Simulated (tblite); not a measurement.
Frequency calculation of C$_{3}$H$_{13}$NSSi$_{2}$

- system: C$_{3}$H$_{13}$NSSi$_{2}$
- method: GFN2-xTB harmonic vibrations, gas phase (tblite 0.8.0)

It belongs to a series of runs on one base structure; here: H on N replaced by C2H5.

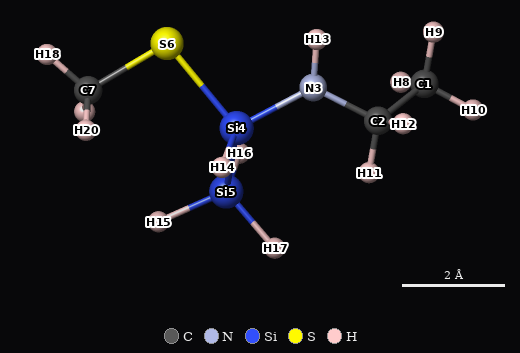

Figure 1. The structure (ball-and-stick view, seen at a tilt; atoms are numbered from 1 in the order of the input).

## Input file
```
{"job": {"kind": "ir", "xc": "GFN2-xTB", "basis": "xTB"}, "charge": 0, "multiplicity": 1}
C     -3.137768     0.316114     0.486062
C     -2.173728     0.084150    -0.672684
N     -0.935229     0.791012    -0.475687
Si     0.614791     0.115768    -0.698754
Si     0.867774    -1.784986     0.600908
S      1.887300     1.762342    -0.117866
C      3.489295     0.925980    -0.268858
H     -2.686801    -0.017536     1.417172
H     -3.370941     1.375057     0.575324
H     -4.062599    -0.231461     0.324436
H     -1.939212    -0.979318    -0.754092
H     -2.649759     0.392717    -1.613590
H     -1.055545     1.790728    -0.421136
H      0.963626    -0.094399    -2.124259
H      2.232710    -2.323864     0.548881
H      0.552975    -1.592338     2.019892
H     -0.017222    -2.844174     0.105191
H      4.257342     1.676189    -0.111525
H      3.568963     0.149831     0.486879
H      3.588880     0.498865    -1.262050
```

The first line tells a small driver script what to run in tblite; the rest is the geometry in Å.

Launched with:
```bash
OMP_NUM_THREADS=1 python <driver script> task.json out
```

## What the program printed
```
mode    cm-1     km/mol
  1     -10.6      1.58
  2      23.8      0.42
  3      45.1      2.21
  4      67.8      0.57
  5      99.1      2.28
  6     109.3      2.70
  7     124.5      0.74
  8     162.4     13.31
  9     199.0      3.27
 10     212.6      1.88
 11     291.1      0.44
 12     366.3     13.28
 13     394.1     25.22
 14     418.4     69.92
 15     454.7     25.61
 16     458.8     27.26
 17     547.2     36.97
 18     655.7    277.76
 19     674.5    322.15
 20     736.3      2.31
 21     789.3    357.01
 22     806.0    126.88
 23     811.6    136.28
 24     812.6    105.68
 25     854.1     16.64
 26     949.3      0.18
 27     960.9      1.92
 28    1002.3     20.71
 29    1072.3     11.57
 30    1094.7     20.26
 31    1179.2     99.09
 32    1249.0     19.09
 33    1326.4      5.82
 34    1326.6      1.49
 35    1377.9    116.63
 36    1404.2     12.11
 37    1459.7      5.95
 38    1465.9      7.34
 39    1488.3      3.22
 40    1491.2      1.06
 41    1498.3      0.92
 42    2053.2    276.85
 43    2213.0    320.99
 44    2227.0    341.22
 45    2233.3    224.69
 46    2877.6     83.69
 47    2975.6     37.70
 48    3020.7     13.39
 49    3026.9     12.66
 50    3033.2     33.11
 51    3041.9     32.27
 52    3044.3     28.90
 53    3055.1      3.24
 54    3449.9     10.57
```

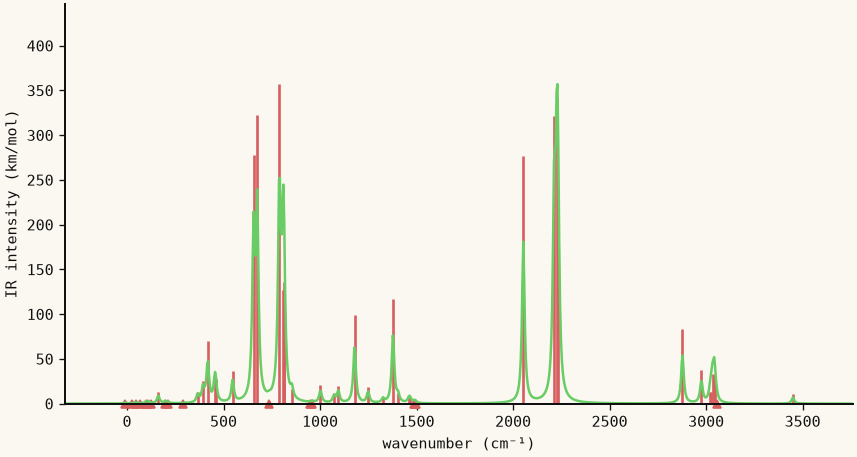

Figure 2. Harmonic infrared spectrum, unscaled: sticks (degenerate modes added up, dark ones marked on the axis) with a Lorentzian envelope of 16 cm⁻¹ full width, scaled to the tallest stick; imaginary modes are drawn at negative wavenumbers. 54 modes from 11i to 3450 cm⁻¹, 1 imaginary beyond 8i (11i cm⁻¹): not a clean minimum; so soft a mode can be a shallow saddle, an incomplete relaxation or noise of the force constants. The strongest line is at 789 cm⁻¹ (357 km/mol).

## Key numbers

- outcome: converged
- total energy: −618.0299 eV
- zero-point energy: 95.3690 kcal/mol
- hardware: 1 CPU thread, shared host
- wall time: 1.7 s
- peak memory: 0.18 GiB

Hardware used: one thread of Arm Neoverse N1. The machine was shared with other jobs.
